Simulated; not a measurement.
# Reading g(r): amorphous 58Al₂O₃–42Ga₂O₃ (mol %)

Amorphous 58Al₂O₃–42Ga₂O₃ (mol %) at 4.22 g/cm³. 95 atoms were melted at 5000 K with the pair potential of Pedone and co-workers (2006) and cooled to 300 K at 100 K/ps; then Ga took the place of Fe. After that cell and atoms were relaxed with PBE, which took the density from 4.54 to 4.22 g/cm³. g(r) compares the number of pairs at each distance with that of a uniform spread of atoms; distances are smeared by 0.09 Å.

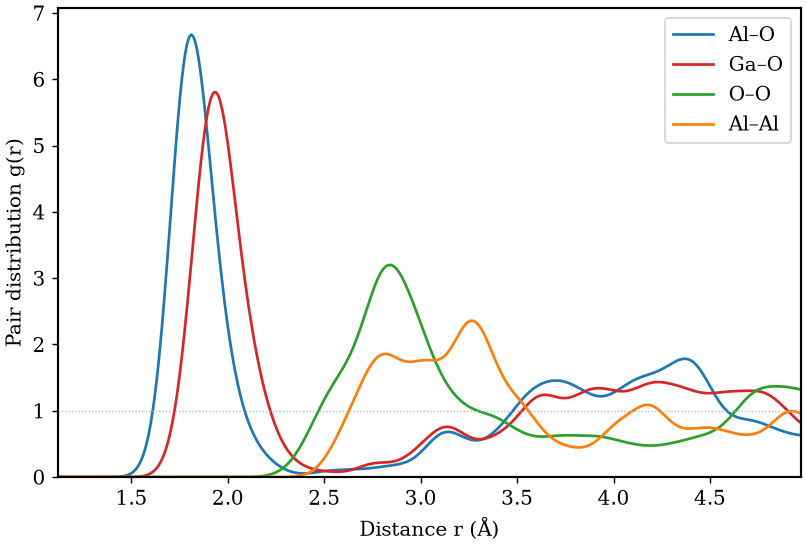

## Exercises

1. Whose first peak comes first?
2. How many O neighbours has an Al atom, and does the number depend on a cutoff?

## Answers

1. Al–O, at 1.81 Å.
2. The Al–O bonds average 1.86 Å, with a spread of 0.10 Å. Any cutoff between 2.27 and 2.50 Å counts the same neighbours: 4.73 for each Al atom on average.

Values given without a source come from calculations.

The run (cell relaxation, PBE, Al22Ga16O57, 95 atoms, k-mesh 1×1×1, cutoff 420 eV) took 2.8 min on 4 threads of Intel Xeon Platinum 8375C at 2.90GHz (Ice Lake), shared host.
